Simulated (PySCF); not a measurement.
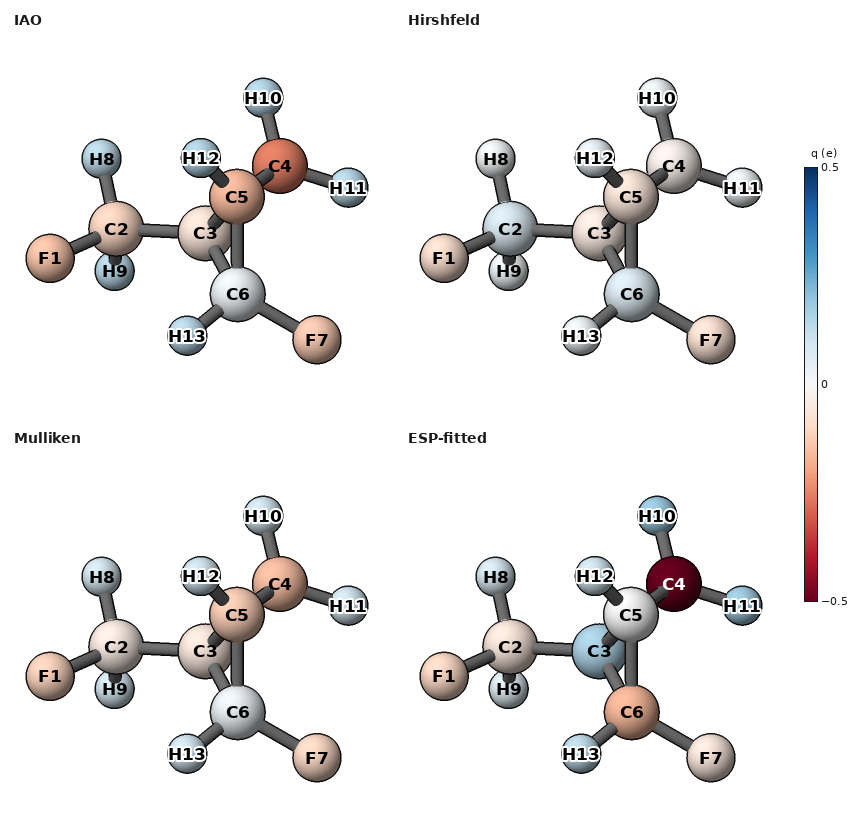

Atomic charges of one calculation by 4 schemes, on one colour scale. The geometry was computed by an optimisation with PBE0-D3(BJ)/def2-SVP. No frequency run is at hand to confirm it as a minimum. Computed with PBE0/STO-3G (PySCF 2.14.0).

On which atom do the schemes disagree most?

Answer. On C4 (from −0.50 to −0.02 e).

List the charges (e), one line for each set of equivalent atoms.

| atom | IAO | Hirshfeld | Mulliken | ESP-fitted |
| --- | --- | --- | --- | --- |
| F1 | −0.14 | −0.08 | −0.11 | −0.10 |
| C2 | −0.10 | 0.07 | −0.04 | −0.06 |
| C3 | −0.06 | −0.05 | −0.05 | 0.15 |
| C4 | −0.25 | −0.02 | −0.15 | −0.50 |
| C5 | −0.16 | −0.06 | −0.12 | 0.00 |
| C6 | 0.02 | 0.07 | 0.03 | −0.16 |
| F7 | −0.13 | −0.07 | −0.10 | −0.05 |
| H8 | 0.13 | 0.01 | 0.08 | 0.08 |
| H9 | 0.13 | 0.02 | 0.09 | 0.06 |
| H10 | 0.14 | 0.03 | 0.09 | 0.18 |
| H11 | 0.14 | 0.02 | 0.09 | 0.17 |
| H12 | 0.14 | 0.04 | 0.10 | 0.09 |
| H13 | 0.13 | 0.02 | 0.09 | 0.13 |

The PBE0/STO-3G NMR shielding run behind this (13 atoms in its input) took 3.1 s of wall time on one thread of Arm Neoverse V2, with a peak memory of 0.4 GiB. The host was shared with other jobs.
